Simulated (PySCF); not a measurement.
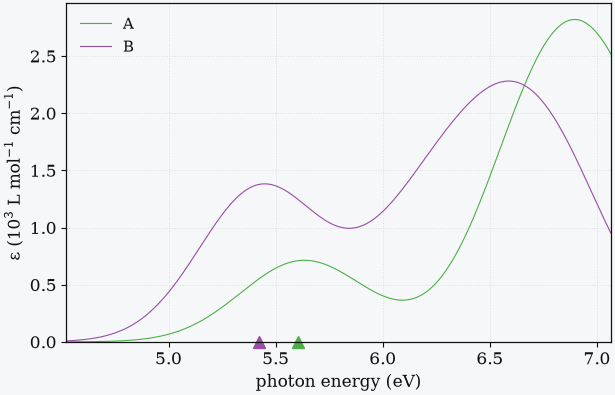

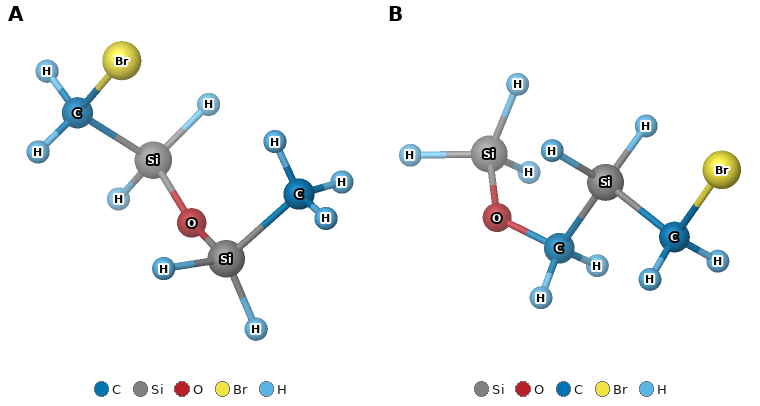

Related molecules: A is C₂H₉BrOSi₂, SMILES C[SiH2]O[SiH2]CBr; B is C₂H₉BrOSi₂, SMILES [SiH3]OC[SiH2]CBr. Vertical TDDFT absorption, B3LYP/def2-SVPD, PySCF 2.14.0, at a GFN2-xTB geometry (no frequency check); Gaussians of 1/e half-width 0.40 eV, triangles mark S1, and the range ends where the computed states of one molecule run out.

How does the lowest singlet move?

A: 5.60 eV (f = 0.016, mainly HOMO → LUMO (98 %)); B: 5.42 eV (f = 0.033, mainly HOMO → LUMO (91 %)). From A to B it shifts 0.18 eV to the red.

And the brightest state of each within the range drawn?

A: S4 at 6.72 eV, f = 0.03; B: S1 at 5.42 eV, f = 0.03.

Caveats, for all or some of the runs: core orbitals are frozen in the response; one conformer of a flexible molecule; spin-orbit coupling is left out, and with Br it can shift these levels and split any degenerate set; the tight-binding geometry is rougher than a DFT one and adds to the error.

Cost: of two timed runs behind this (TDDFT B3LYP/def2-SVPD; inputs of 15 atoms), the shorter took 83 s of wall time and the longer 86 s, on one thread of Arm Neoverse N1. The hosts were shared with other jobs, which can slow a run.
